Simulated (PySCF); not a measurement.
# C4H11FSi: what the fields show

The calculation's input:

```
{"job": {"kind": "uv", "xc": "wB97X-D", "basis": "def2-SVPD", "ip": true}, "charge": 0, "multiplicity": 1}
C     -0.657004    -1.804572     0.210561
Si    -0.016283    -0.051669    -0.028757
C     -1.162232     0.949332    -1.128914
C      1.722327    -0.052286    -0.737498
C      0.062169     0.829107     1.659722
F      0.555273     2.113591     1.463193
H     -0.716240    -2.323450    -0.759787
H      0.007318    -2.393436     0.862664
H     -1.665415    -1.812012     0.653708
H     -0.829104     1.998631    -1.156487
H     -1.169630     0.565372    -2.161219
H     -2.197625     0.933415    -0.753288
H      2.113161     0.976835    -0.764831
H      1.741007    -0.453457    -1.763104
H      2.407704    -0.657567    -0.123330
H     -0.932949     0.903300     2.135341
H      0.723515     0.302925     2.372215
```

Launched as:

```sh
OMP_NUM_THREADS=1 python probes_run.py task.json out
```

Geometry: PBE0-D3(BJ)/def2-SVP.

Computed with wB97X-D/def2-SVPD, SCF density, gas phase in PySCF.

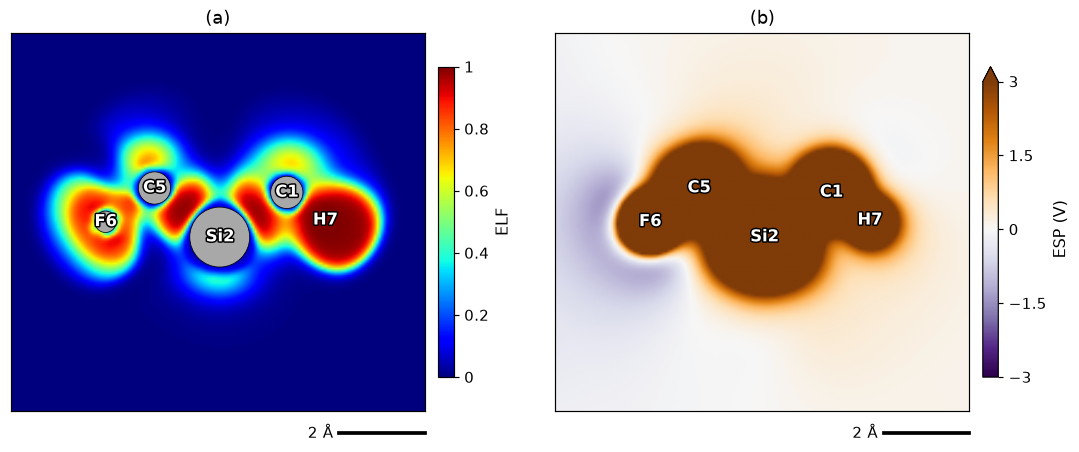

Figure 1. (a) ELF; (b) electrostatic potential on the plane of atoms Si2, C1 and H7. Grey discs cover the atomic cores in the ELF map.

Interpret the plot.

- The section cuts through C, Si, F and H sites.
- C–F (1.39 Å): the ELF peaks at about 0.85 between the atoms: a polar covalent bond.
- C–Si (1.88 Å): the ELF peaks at about 0.95 between the atoms (a covalent bond).
- C–H (1.10 Å): the ELF climbs to about 1 towards the hydrogen, as it does in any bond to H: a covalent bond by its length.
- The ELF also peaks beside F6, away from the bonds: lone-pair regions.
- In this plane, outside the dense part of the molecule, the potential is most negative (−1.4 V) near F6.

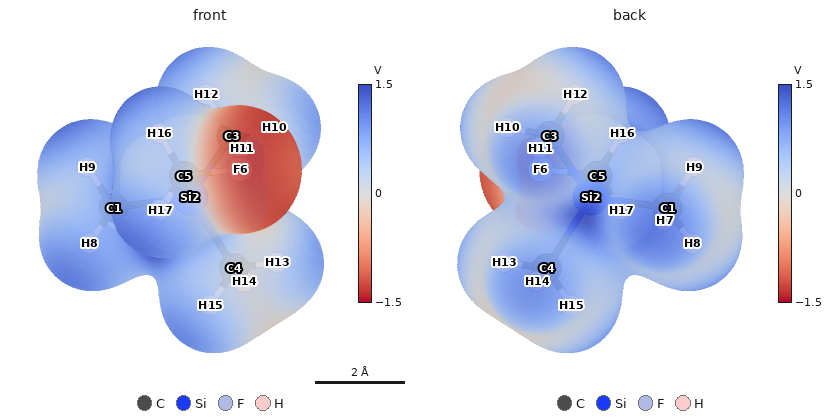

Figure 2. The molecular electrostatic potential painted on the density surface at 0.004 e/bohr³, seen from the front and from behind; the colour scale runs from red (negative) to blue (positive).

Describe the electrostatic potential map.

The most negative region (about −1.3 V) lies over F6, the most positive (about +1.4 V) over Si2.

How polar is the molecule by this calculation?

Its dipole moment is 1.92 D.

Cost: the TDDFT wB97X-D/def2-SVPD run behind this (17 atoms in its input) needed 1.9 min (wall time) on one thread (processor not recorded).
